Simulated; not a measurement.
# Transmission over the surface Brillouin zone: Pd(111) / one layer of Ag(111) / Pd(111)

Electrons pass Pd(111) / one layer of Ag(111) / Pd(111) along the stacking direction (PBE). Each point is one wave vector in the plane, which is kept on the way through; one spin is counted, at −0.02 eV from the Fermi level. The mesh has 20 × 20 points. All parts share one lattice in the plane, so those that would have another are stretched or squeezed there. The atoms stand where they were built, without relaxation.

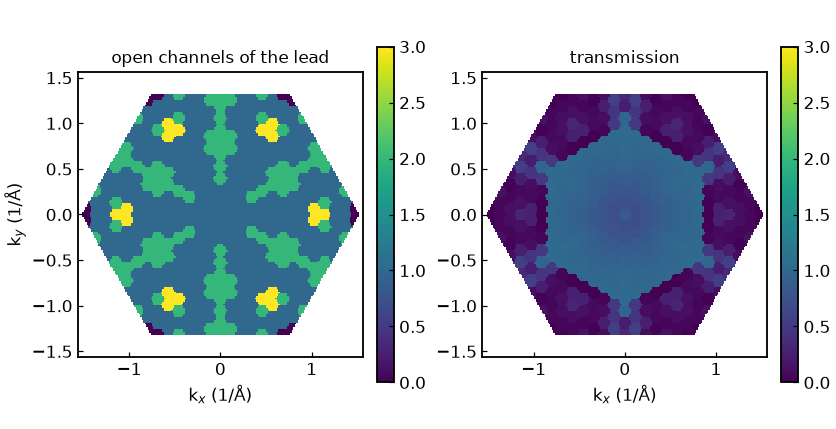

Averaged over the zone the lead offers 1.32 channels a cell and 0.50 passes, 38 %.

Unless a measurement is named, the values are calculated.

The run (SCF and transmission, PBE, AgPd8, 9 atoms, k-mesh 13×13×2, cutoff 1380 eV) took 6 min on 4 threads of Intel Xeon Platinum 8259CL at 2.50GHz (Skylake/Cascade Lake), shared host.
